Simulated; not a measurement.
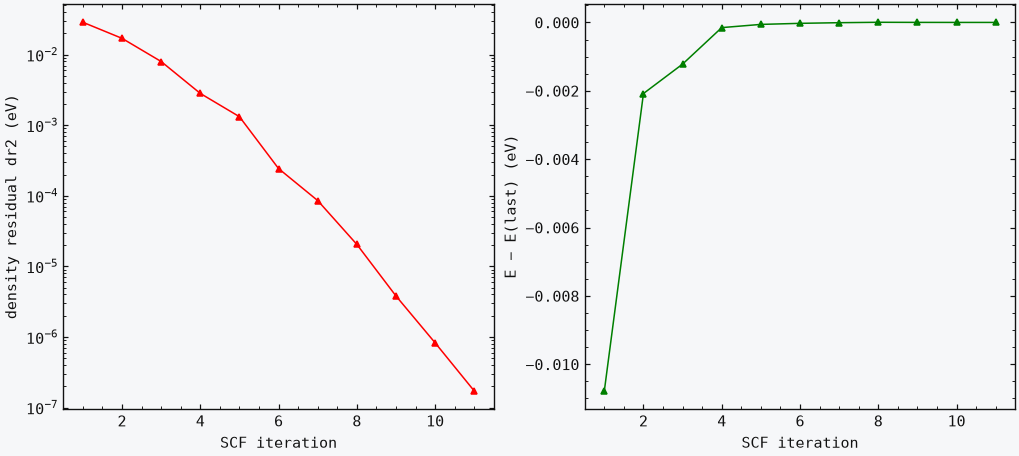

The plot shows the SCF iterations of a calculation: density residual dr2, Harris–Foulkes energy less its last value. The starting density is a sum of atomic densities corrected by a trained network.

Ga5Sb3As2 (10 atoms in the cell), run with an electronic-structure code.

```
crystal:
  lattice:
    - [-2.1327848, 2.1327848, 15.0562289]
    - [2.1327848, -2.1327848, 15.0562289]
    - [2.1327848, 2.1327848, -15.0562289]
  atoms:
    - { symbol: Ga, position: [0.908291, 0.908291, 0.0] }
    - { symbol: Ga, position: [0.5, 0.5, 0.0] }
    - { symbol: Ga, position: [0.091709, 0.091709, 0.0] }
    - { symbol: Ga, position: [0.697215, 0.697215, 0.0] }
    - { symbol: Ga, position: [0.302785, 0.302785, 0.0] }
    - { symbol: Sb, position: [0.644573, 0.144573, 0.5] }
    - { symbol: Sb, position: [0.25, 0.75, 0.5] }
    - { symbol: Sb, position: [0.855427, 0.355427, 0.5] }
    - { symbol: As, position: [0.454211, 0.954211, 0.5] }
    - { symbol: As, position: [0.045789, 0.545789, 0.5] }
  symmetry: { detect: false }
basis:
  ecutwfc: 420
kpoints:
  mp_grid: { grid: [12, 12, 12] }
hamiltonian:
  xc: pbe
scf:
  occupations: { method: gaussian, width: 0.1 }
output:
  forces: true
  eigenvalues: true
  stress: true
```

Command:
```bash
dft run input.yaml --threads 4 --pin off --max-ram 8192MiB --backend cpu --events-out ev --progress --plain --runs-dir out
```

### Did the calculation converge?

It was still iterating, at step 11, when the time limit ended it. The residual is still falling at the last step (down to 1.7 × 10⁻⁷). From the first spectrum the program read the system as a metal and chose the Kerker preconditioner.

### Read the residual at the first and at the last step drawn.

It starts near 0.03 and ends near 2 × 10⁻⁷ eV.

Timing: the run behind this (10 atoms in its input) was stopped at its time limit after 6.3 min of wall time on 4 threads of Intel Xeon 6975P-C (Granite Rapids), with a peak memory of 8 GiB. The host was shared with other jobs. The program was a development build.
